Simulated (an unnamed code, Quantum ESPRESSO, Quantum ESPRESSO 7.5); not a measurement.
**The work function of Pb(111), 5 layers, one monolayer of O on fcc sites, level by level**

Wanted: work functions and the surface dipole of Pb(111), 5 layers, one monolayer of O on fcc sites at several levels, with their cost.

Calculated with Quantum ESPRESSO 7.5; plane-wave DFT, PBE, GBRV ultrasoft pseudopotentials (geometry and cross-check by the unnamed code with PAW datasets; geometry under PBE).

## (1) Starting point

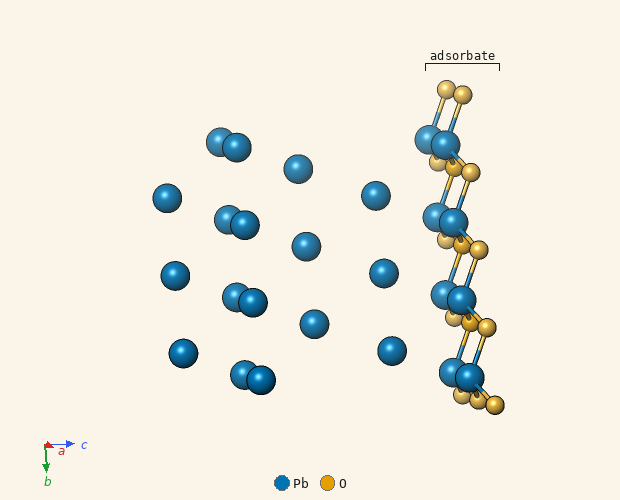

The starting structure, seen from the side, with the c axis across the page (lead blue, oxygen orange). 1×3×1 cells are drawn. Some periodic images of atoms are drawn too.

The cell holds 6 atoms: 5 Pb and 1 O. Cell: a = 3.500 Å, b = 3.500 Å, c = 30.432 Å, α = 90.0°, β = 90.0°, γ = 60.0°. It derives from Pb. Vacuum lies along c.

## (2) Relaxation with the unnamed code

A relaxation in the unnamed code fixes the structure of this slab for the runs on it.

The input, input.yaml:

```yaml
crystal:
  lattice:
    - [3.5001785669, 0.0, 0.0]
    - [1.7500892834, 3.0312435567, 0.0]
    - [0.0, 0.0, 30.43153533]
  atoms:
    - { symbol: Pb, position: [0.6666666667, 0.6666666667, 0.2727433864] }
    - { symbol: Pb, position: [0.0, 0.0, 0.3666553038] }
    - { symbol: Pb, position: [0.3333333333, 0.3333333333, 0.4605672212] }
    - { symbol: Pb, position: [0.6666666667, 0.6666666667, 0.5544791386] }
    - { symbol: Pb, position: [0.0, 0.0, 0.6483910561] }
    - { symbol: O, position: [0.3333333333, 0.3333333333, 0.6716270438] }
kpoints:
  mp_grid: { grid: [12, 12, 1] }
hamiltonian:
  xc: pbe
scf:
  occupations: { method: fermi_dirac, width: 0.1 }
  convergence: { dr2_threshold: 1.0e-08 }
efield:
  axis: 3
  dipole_correction: true
  ramp_position: 0.97
  ramp_width: 0.04
relax:
  f_tol: 0.01
  constraints: [{ sites: [0, 1, 2] }]
output:
  write_potential: true
  write_density: true
  volumetric_format: npy
```

Launch:

```bash
$ dft run input.yaml --threads 4 --pin off --max-ram 8192MiB --backend cpu --events-out ev --progress --plain --runs-dir out
```

Numbers of over 12 decimals in the logs are rounded to 6 here.

Output:

```text
Engine: dft, aarch64-unknown-linux-gnu
Pseudopotentials: kind: paw
Pseudopotential: Pb, paw, valence charge 14, recommended cutoff 420 eV (normal), Pb.paw
Pseudopotential: O, paw, valence charge 6, recommended cutoff 420 eV (normal), O.paw
Functional definition: PBE
  parameter kappa = 0.804
  parameter beta = 0.066725
  exchange = pbe_x(kappa = kappa, mu = beta*pi^2/3)
  correlation = pbe_c(beta = beta)
Crystal: 6 atoms, lattice volume = 322.875 Å³
Basis set: ecut = 420 eV, 6263 PW (Γ), exchange–correlation on 48×48×432 points (8 copies of the dense FFT grid, shifted against one another)
Bands: 46, of which v1, the nominal top of the filled ones, is band 38 counted from 1 (37 counted from 0)
Symmetry: 6 space group operations
Space group: P3m1 (ITA 156), of the structure as read, at distance tolerance 6.9e-5 Å
k-points: 19 of 144 (time reversal used)
Non-local potential: Pb, projectors of the file, l = 0: 2, l = 1: 2, l = 2: 2, l = 3: 2
Non-local potential: O, projectors of the file, l = 0: 2, l = 1: 2, l = 2: 1
PAW form: soft (Blöchl's): semilocal exchange-correlation on the pseudo side does not see the compensation charge
PAW one-centre angular grid: Pb, 590 points (default); XC on 64 Gauss nodes
PAW one-centre angular grid: O, 110 points (default); XC on 64 Gauss nodes
Initial density: superposition of atomic densities (neutral atoms: chi_scale 0, normalization atom), corrected by the library's trained network
Initial wavefunctions: pseudopotential atomic-orbital guess
Functional: x = pbe(κ = 0.804, μ = 0.219515), c = pbe(β = 0.066725)
SCF iter   1: F=—  HF=-60097.753805 eV  |F-HF|=—  |Δ(HF+E_count)|=         —  Δρ=2.65e-3  dr2=4.11e-1  ethr=1.77e-3  p=-0.021 e·Å  D=-1.18e-2 V/Å  ΔV_dip=0.36 eV  dr2_dipole=2.70e-1  V_vac-E_F(+/−)=4.16/3.80 eV  ⟨swp⟩=11.3  Hψ=4733  notcnv=0
efield: sawtooth ramp at fractional position 0.9700 (set: `efield.ramp_position`, or a place that a band, a saddle search or an elastic batch's reference lends), width 0.0400; the density the first Hamiltonian is built on has a dipole p = -0.021 e·Å; the dipole correction subtracts the counter field D = -1.18e-2 V/Å, which shifts the + side's vacuum level by +0.36 eV against the − side's; the planar-averaged density in the ramp window peaks in size at 1.8e-5 e/Å³
preconditioner: auto → LDOS  [metal: Δε(μ)=0.052 eV  Ē_g=15.803 eV  σ=0.100 eV  W_gap=0.13  n_scr=50 (ndim 8)  ℏωp=18.0 eV  f_vac=0.491  D(μ)=3.32/eV (n_scr^D=12)  β→1.0]
SCF iter   2: F=—  HF=-60097.739320 eV  |F-HF|=—  |Δ(HF+E_count)|=   1.45e-2  Δρ=1.48e-3  dr2=2.37e-2  ethr=5.41e-4  p=-0.049 e·Å  D=-2.73e-2 V/Å  ΔV_dip=0.83 eV  dr2_dipole=6.40e-3  V_vac-E_F(+/−)=4.61/3.78 eV  ⟨swp⟩=2.3  Hψ=1091  notcnv=0  defer=17
SCF iter   3: F=—  HF=-60097.738533 eV  |F-HF|=—  |Δ(HF+E_count)|=   7.87e-4  Δρ=8.72e-4  dr2=9.25e-3  ethr=3.12e-5  p=-0.044 e·Å  D=-2.45e-2 V/Å  ΔV_dip=0.75 eV  dr2_dipole=1.94e-3  V_vac-E_F(+/−)=4.55/3.80 eV  ⟨swp⟩=2.1  Hψ=1585  notcnv=0  defer=17
SCF iter   4: F=—  HF=-60097.737159 eV  |F-HF|=—  |Δ(HF+E_count)|=   1.37e-3  Δρ=2.51e-4  dr2=5.47e-4  ethr=1.22e-5  p=-0.048 e·Å  D=-2.70e-2 V/Å  ΔV_dip=0.82 eV  dr2_dipole=3.70e-7  V_vac-E_F(+/−)=4.62/3.80 eV  ⟨swp⟩=2.0  Hψ=1560  notcnv=0  defer=17
SCF iter   5: F=—  HF=-60097.737099 eV  |F-HF|=—  |Δ(HF+E_count)|=   6.01e-5  Δρ=7.92e-5  dr2=1.05e-4  ethr=7.19e-7  p=-0.048 e·Å  D=-2.68e-2 V/Å  ΔV_dip=0.81 eV  dr2_dipole=1.32e-6  V_vac-E_F(+/−)=4.62/3.81 eV  ⟨swp⟩=2.0  Hψ=1584  notcnv=0  defer=17
SCF iter   6: F=—  HF=-60097.737091 eV  |F-HF|=—  |Δ(HF+E_count)|=   7.30e-6  Δρ=2.81e-5  dr2=8.52e-6  ethr=1.38e-7  p=-0.048 e·Å  D=-2.69e-2 V/Å  ΔV_dip=0.82 eV  dr2_dipole=4.27e-7  V_vac-E_F(+/−)=4.63/3.81 eV  ⟨swp⟩=2.0  Hψ=1400  notcnv=0  defer=17
SCF iter   7: F=—  HF=-60097.737206 eV  |F-HF|=—  |Δ(HF+E_count)|=   1.14e-4  Δρ=7.64e-6  dr2=3.32e-7  ethr=1.12e-8  p=-0.048 e·Å  D=-2.69e-2 V/Å  ΔV_dip=0.82 eV  dr2_dipole=4.32e-9  V_vac-E_F(+/−)=4.63/3.81 eV  ⟨swp⟩=2.0  Hψ=1587  notcnv=0  defer=16
SCF iter   8: F=—  HF=-60097.737206 eV  |F-HF|=—  |Δ(HF+E_count)|=   4.60e-7  Δρ=2.10e-6  dr2=2.00e-8  ethr=4.37e-10  p=-0.048 e·Å  D=-2.69e-2 V/Å  ΔV_dip=0.82 eV  dr2_dipole=1.50e-10  V_vac-E_F(+/−)=4.63/3.81 eV  ⟨swp⟩=2.1  Hψ=1578  notcnv=0  defer=16
SCF iter   9: F=-60097.737206 eV  HF=-60097.737206 eV  |F-HF|=5.52e-9  |Δ(HF+E_count)|=   3.42e-8  Δρ=7.09e-7  dr2=3.12e-9  ethr=1.32e-11  p=-0.048 e·Å  D=-2.69e-2 V/Å  ΔV_dip=0.82 eV  dr2_dipole=4.58e-10  V_vac-E_F(+/−)=4.63/3.81 eV  ⟨swp⟩=10.3  Hψ=6501  notcnv=0
SCF 1 converged in 9 iterations: F = -60097.737206 eV  dr2 = 3.12e-9
  greatest PAW one-centre occupation: 0.981 electrons in one spin orbital (limit 2), on the Pb atom at site 4 (counted from 0), in its partial waves of l = 2
relax step   1: F+E_penalty+E_count = -60097.73720620 eV  Δ(F+E_penalty+E_count) = +0.000e0 eV  max|allowed force component| = 2.205e0 eV/Å  Δτ_max = 0.0000 Å  (9 SCF iters, accepted)
Initial density: handed on by an earlier stage of this run
Initial wavefunctions: those handed on with the density
iter 1 solved again at ethr=5.15e-4 eV; its pass at ethr=3.10e-3 eV (dr2=3.91e-1 eV) is discarded
SCF iter   1: F=—  HF=-60098.173506 eV  |F-HF|=—  |Δ(HF+E_count)|=         —  Δρ=6.69e-3  dr2=3.96e-1  ethr=5.15e-4  p=-0.048 e·Å  D=-2.69e-2 V/Å  ΔV_dip=0.82 eV  dr2_dipole=1.89e-1  V_vac-E_F(+/−)=4.68/3.86 eV  ⟨swp⟩=1.1  Hψ=3847  notcnv=0  defer=11
efield: sawtooth ramp at fractional position 0.9700 (set: `efield.ramp_position`, or a place that a band, a saddle search or an elastic batch's reference lends), width 0.0400; the density the first Hamiltonian is built on has a dipole p = -0.048 e·Å; the dipole correction subtracts the counter field D = -2.69e-2 V/Å, which shifts the + side's vacuum level by +0.82 eV against the − side's; the planar-averaged density in the ramp window peaks in size at 1.2e-6 e/Å³
preconditioner: auto → LDOS  [metal: Δε(μ)=0.041 eV  Ē_g=15.710 eV  σ=0.100 eV  W_gap=0.10  n_scr=50 (ndim 8)  ℏωp=18.0 eV  f_vac=0.490  D(μ)=3.28/eV (n_scr^D=12)  β→1.0]
SCF iter   2: F=—  HF=-60098.111273 eV  |F-HF|=—  |Δ(HF+E_count)|=   6.22e-2  Δρ=3.57e-3  dr2=7.95e-2  ethr=5.15e-4  p=-0.144 e·Å  D=-8.04e-2 V/Å  ΔV_dip=2.45 eV  dr2_dipole=9.61e-5  V_vac-E_F(+/−)=6.28/3.83 eV  ⟨swp⟩=3.7  Hψ=2098  notcnv=0  defer=13
SCF iter   3: F=—  HF=-60098.088245 eV  |F-HF|=—  |Δ(HF+E_count)|=   2.30e-2  Δρ=9.66e-4  dr2=1.37e-2  ethr=1.05e-4  p=-0.115 e·Å  D=-6.43e-2 V/Å  ΔV_dip=1.96 eV  dr2_dipole=4.57e-3  V_vac-E_F(+/−)=5.79/3.84 eV  ⟨swp⟩=2.2  Hψ=1851  notcnv=0  defer=13
[...]
SCF iter   9: F=-60098.180461 eV  HF=-60098.180461 eV  |F-HF|=1.96e-9  |Δ(HF+E_count)|=   3.19e-9  Δρ=9.64e-7  dr2=4.20e-9  ethr=1.32e-11  p=-0.136 e·Å  D=-7.64e-2 V/Å  ΔV_dip=2.32 eV  dr2_dipole=9.17e-11  V_vac-E_F(+/−)=6.16/3.84 eV  ⟨swp⟩=10.8  Hψ=6849  notcnv=0
SCF 3 converged in 9 iterations: F = -60098.180461 eV  dr2 = 4.20e-9
relax step   3: F+E_penalty+E_count = -60098.18046055 eV  Δ(F+E_penalty+E_count) = -9.413e-2 eV  max|allowed force component| = 2.426e-1 eV/Å  Δτ_max = 0.1948 Å  (9 SCF iters, accepted)
[...]
relax step   4: F+E_penalty+E_count = -60098.23570513 eV  Δ(F+E_penalty+E_count) = -5.524e-2 eV  max|allowed force component| = 1.193e-1 eV/Å  Δτ_max = 0.2000 Å  (9 SCF iters, accepted)
[...]
relax step   5: F+E_penalty+E_count = -60098.26813817 eV  Δ(F+E_penalty+E_count) = -3.243e-2 eV  max|allowed force component| = 7.368e-2 eV/Å  Δτ_max = 0.2000 Å  (9 SCF iters, accepted)
[...]
relax step   6: F+E_penalty+E_count = -60098.28424667 eV  Δ(F+E_penalty+E_count) = -1.611e-2 eV  max|allowed force component| = 2.752e-2 eV/Å  Δτ_max = 0.1946 Å  (9 SCF iters, accepted)
[...]
relax step   7: F+E_penalty+E_count = -60098.28838542 eV  Δ(F+E_penalty+E_count) = -4.139e-3 eV  max|allowed force component| = 1.027e-2 eV/Å  Δτ_max = 0.1434 Å  (9 SCF iters, accepted)
SCF iter   1: F=—  HF=-60098.289472 eV  |F-HF|=—  |Δ(HF+E_count)|=         —  Δρ=1.68e-3  dr2=5.02e-3  ethr=6.69e-5  p=-0.148 e·Å  D=-8.27e-2 V/Å  ΔV_dip=2.52 eV  dr2_dipole=8.88e-5  V_vac-E_F(+/−)=6.29/3.77 eV  ⟨swp⟩=4.0  Hψ=2402  notcnv=0  defer=12
efield: sawtooth ramp at fractional position 0.9700 (set: `efield.ramp_position`, or a place that a band, a saddle search or an elastic batch's reference lends), width 0.0400; the density the first Hamiltonian is built on has a dipole p = -0.148 e·Å; the dipole correction subtracts the counter field D = -8.27e-2 V/Å, which shifts the + side's vacuum level by +2.52 eV against the − side's; the planar-averaged density in the ramp window peaks in size at 1.3e-6 e/Å³
preconditioner: auto → LDOS  [metal: Δε(μ)=0.061 eV  Ē_g=15.593 eV  σ=0.100 eV  W_gap=0.15  n_scr=50 (ndim 8)  ℏωp=18.0 eV  f_vac=0.457  D(μ)=2.49/eV (n_scr^D=10)  β→1.0]
SCF iter   2: F=—  HF=-60098.289192 eV  |F-HF|=—  |Δ(HF+E_count)|=   2.80e-4  Δρ=5.49e-4  dr2=2.05e-3  ethr=6.60e-6  p=-0.152 e·Å  D=-8.55e-2 V/Å  ΔV_dip=2.60 eV  dr2_dipole=3.14e-5  V_vac-E_F(+/−)=6.38/3.78 eV  ⟨swp⟩=2.4  Hψ=1755  notcnv=0  defer=12
SCF iter   3: F=—  HF=-60098.288632 eV  |F-HF|=—  |Δ(HF+E_count)|=   5.59e-4  Δρ=2.14e-4  dr2=5.99e-4  ethr=2.70e-6  p=-0.146 e·Å  D=-8.19e-2 V/Å  ΔV_dip=2.49 eV  dr2_dipole=8.84e-5  V_vac-E_F(+/−)=6.27/3.77 eV  ⟨swp⟩=2.6  Hψ=1615  notcnv=0  defer=12
SCF iter   4: F=—  HF=-60098.288513 eV  |F-HF|=—  |Δ(HF+E_count)|=   1.19e-4  Δρ=7.33e-5  dr2=1.74e-5  ethr=7.88e-7  p=-0.148 e·Å  D=-8.28e-2 V/Å  ΔV_dip=2.52 eV  dr2_dipole=1.76e-6  V_vac-E_F(+/−)=6.29/3.77 eV  ⟨swp⟩=2.0  Hψ=1512  notcnv=0  defer=12
SCF iter   5: F=—  HF=-60098.288522 eV  |F-HF|=—  |Δ(HF+E_count)|=   8.81e-6  Δρ=3.32e-5  dr2=5.13e-6  ethr=2.29e-8  p=-0.148 e·Å  D=-8.29e-2 V/Å  ΔV_dip=2.52 eV  dr2_dipole=6.15e-7  V_vac-E_F(+/−)=6.30/3.77 eV  ⟨swp⟩=2.9  Hψ=1667  notcnv=0  defer=12
SCF iter   6: F=—  HF=-60098.288656 eV  |F-HF|=—  |Δ(HF+E_count)|=   1.34e-4  Δρ=5.85e-6  dr2=3.18e-7  ethr=6.75e-9  p=-0.148 e·Å  D=-8.30e-2 V/Å  ΔV_dip=2.52 eV  dr2_dipole=1.19e-7  V_vac-E_F(+/−)=6.30/3.77 eV  ⟨swp⟩=2.0  Hψ=1581  notcnv=0  defer=12
SCF iter   7: F=—  HF=-60098.288656 eV  |F-HF|=—  |Δ(HF+E_count)|=   1.30e-9  Δρ=1.45e-6  dr2=1.45e-8  ethr=4.18e-10  p=-0.148 e·Å  D=-8.30e-2 V/Å  ΔV_dip=2.53 eV  dr2_dipole=4.85e-9  V_vac-E_F(+/−)=6.30/3.77 eV  ⟨swp⟩=2.1  Hψ=1307  notcnv=0  defer=12
SCF iter   8: F=-60098.288656 eV  HF=-60098.288656 eV  |F-HF|=1.89e-10  |Δ(HF+E_count)|=   1.25e-8  Δρ=4.14e-7  dr2=8.61e-10  ethr=1.32e-11  p=-0.148 e·Å  D=-8.30e-2 V/Å  ΔV_dip=2.53 eV  dr2_dipole=1.14e-10  V_vac-E_F(+/−)=6.30/3.77 eV  ⟨swp⟩=10.2  Hψ=6370  notcnv=0
SCF 8 converged in 8 iterations: F = -60098.288656 eV  dr2 = 8.61e-10
relax step   8: F+E_penalty+E_count = -60098.28865596 eV  Δ(F+E_penalty+E_count) = -2.705e-4 eV  max|allowed force component| = 5.549e-3 eV/Å  Δτ_max = 0.0423 Å  (8 SCF iters, accepted)
NSCF: frozen V_eff on 19 k-points
the band table was solved once a step of the walk had ended and its energy, with any forces and stress, was formed, with the checks that follow a solve (4234 applications of the Hamiltonian). They found nothing against the state; the energy, forces and stress were not computed again (output.eigenvalues in the input reference)
WARN: The output density's exchange-correlation potential varies sharply where the density is thin. Do not read a vacuum level from v_tot or v_xc, or from such a field of the output density. On a cell that repeats whose density bears no net charge and no dipole along the vacuum's axis use v_es (v_loc + v_h of the components); under efield.dipole_correction with no amplitude use v_es + v_field, which holds any externa [...]
SCF converged after 8 iterations
Free energy (F): -60098.288656 eV
Harris-Foulkes:  -60098.288656 eV  (|F-HF|=1.89e-10)
Internal energy: -60098.210335 eV  (E = F + TS)
E sigma→0 (E₀):  -60098.249495 eV
Entropy (-TS):   -0.078321 eV (-13.054 meV/atom)
Fermi energy:    2.703736 eV
Dipole field:    D = -0.082989 V/Å  (p = -0.148079 e·Å, saw-weighted, corrected)
Work function:   Φ+ = 6.2993 eV   Φ− = 3.7738 eV
Levels:          The Fermi level and band energies are counted from a zero that moves with the ramp; work functions are not
--- Per-component energies (eV) ---
  E_band       = -784.562832
  E_kinetic    = 1617.110103
  E_local      = -62609.217140  (includes V_loc(G=0)·N_el)
  E_nonlocal   = 1797.016602
  E_hartree    = 30437.898708
  E_xc         = -1176.021886
  E_vxc        = -754.313258  (∫ρ·V_xc dr)
  E_paw        = -52186.316057  (= ΣΔE_a)
  E_vpaw       = -1710.123639  (= ΣTr[D̂ρ^β])
  E_aug_tail   = 0.002592  (compensation charges beyond the density's cutoff)
  E_efield     = 0.006144  (sawtooth field / dipole correction)
  E_vefield    = -0.839419  (∫n·V_field dr)
  E_ewald      = 22021.310597
  E_smearing   = -0.078321  (= −TS)
  E_closure    = -0.000000  (closes the sum)
  Σ components = -60098.288656   (vs F -60098.288656, Δ=0.00e0)
--- Forces (eV/Å), atoms counted from 1 ---
  atom   1  Pb     0.00000000     0.00000000     0.02682472
  atom   2  Pb     0.00000000    -0.00000000    -0.21017361
  atom   3  Pb    -0.00000000     0.00000000     0.18378899
  atom   4  Pb     0.00000000    -0.00000000    -0.00163388
  atom   5  Pb    -0.00000000    -0.00000000    -0.00435760
  atom   6  O      0.00000000     0.00000000     0.00554944
  max |Σ_I F_I| component: 1.96e-6 eV/Å
--- Band table (eV; the first three rows and the last of 19) ---
  k-point 0: bands = [... 34 lower, 0.9399, 1.3407, 3.2415, 4.8709, 6.2142, 7.2597, 8.1900, 8.5001, ... 4 higher]
  k-point 1: bands = [... 34 lower, 1.0070, 1.5201, 3.3963, 4.9988, 6.3053, 7.1748, 7.2892, 7.7572, ... 4 higher]
  k-point 2: bands = [... 34 lower, 1.1708, 1.8448, 3.6860, 4.9413, 5.2535, 5.7041, 6.3397, 6.6652, ... 4 higher]
  k-point 18: bands = [... 34 lower, 0.4406, 0.5069, 1.1212, 1.3017, 1.5492, 1.8126, 2.3782, 2.4664, ... 4 higher]
--- Relaxed structure (8 steps of the walk, 8 accepted, 0 SCFs on fresh bases) ---
  F+E_penalty+E_count = -60098.28865596 eV   max|allowed force component| = 5.549e-3 eV/Å
  atoms:
    - { symbol: Pb, position: [0.666667, 0.666667, 0.272743] }
    - { symbol: Pb, position: [0.0, 0.0, 0.366655] }
    - { symbol: Pb, position: [0.333333, 0.333333, 0.460567] }
    - { symbol: Pb, position: [0.666667, 0.666667, 0.554566] }
    - { symbol: Pb, position: [-1.5984200786999263e-17, 0, 0.677073] }
    - { symbol: O, position: [0.333333, 0.333333, 0.710048] }
```

Elapsed: 47 s, on 4 threads of Arm Neoverse V2, shared host; peak memory 0.77 GiB; 3 min of CPU time.

Step by step:

```csv
step,energy less that of the first step (eV),largest force component (eV/Å)
1,0.0000,2.2048
2,-0.3491,0.4913
3,-0.4433,0.2426
4,-0.4985,0.1193
5,-0.5309,0.0737
6,-0.5470,0.0275
7,-0.5512,0.0103
8,-0.5514,0.0055
```

Forces are held to the 6 operations that the run works with; a distortion that breaks them can't arise in this run.

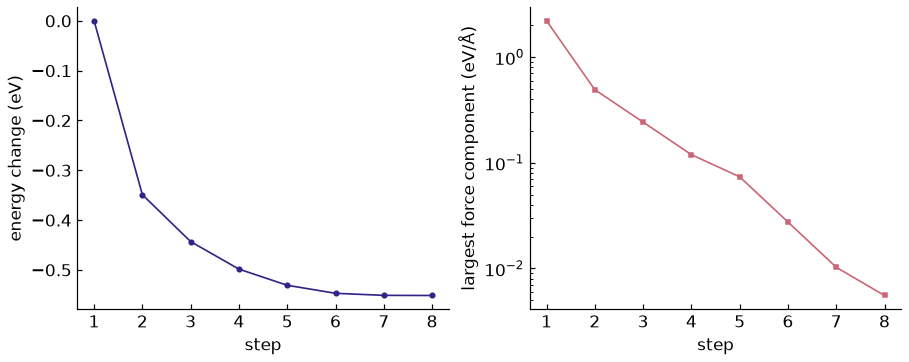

Energy and largest force along the relaxation.

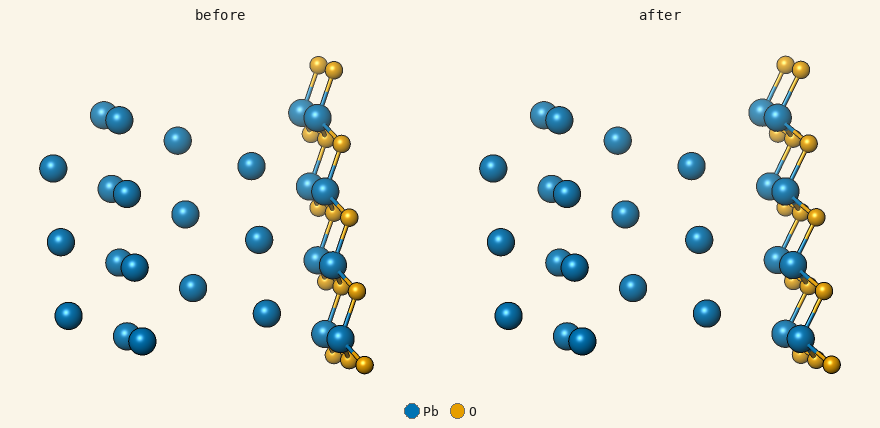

The structure before and after the relaxation, drawn at the same scale.

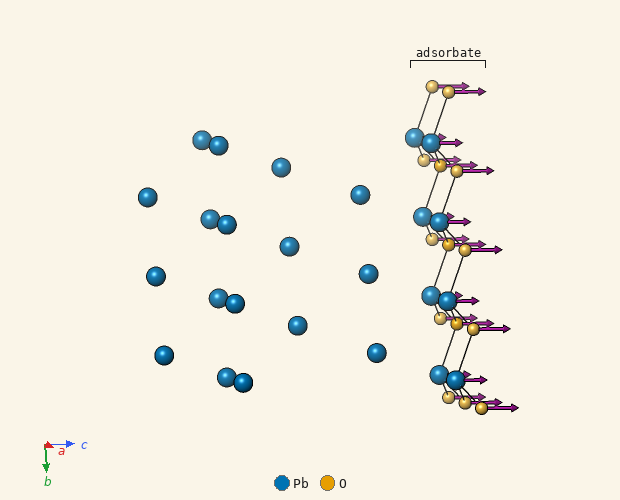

Displacements in the relaxation, exaggerated; the longest in the cell stands for 1.17 Å. 1×3×1 cells are drawn. Some periodic images of atoms are drawn too.

The atoms that moved most (Å):

```csv
atom,dx,dy,dz,length
O6,0.000,0.000,1.169,1.169
Pb5,0.000,0.000,0.873,0.873
```

The relaxation lowers the energy by 92 meV an atom. Held were the atoms numbered 1, 2 and 3; the forces quoted are those on the free ones.

Read from the output:

| Quantity | Value |
| --- | --- |
| free energy | -60098.2887 eV |
| energy at zero smearing | -60098.2495 eV |
| smearing term TS | 0.07832 eV |
| Fermi energy | 2.704 eV |
| symmetry operations | 6 |
| work function of the upper face | 6.299 eV |
| work function of the lower face | 3.774 eV |
| dipole along the normal | -0.1481 e·Å |

(Part 1 of 6 ends here.)

[Logs are printed without paths, hosts, clocks, repeated set-up lines and the standing remarks that a program may print on its own settings, such as how far it seeks lower states.]

[Hosts, paths, dates, database ids (printed as entryN), source tags and the programs' standing remarks are cut or masked in the printed files.]

[Maps of the electrostatic potential energy from the unnamed code leave out the sawtooth potential of an applied field or a dipole correction, so their vacuum need not be flat; planar profiles and work functions include it.]
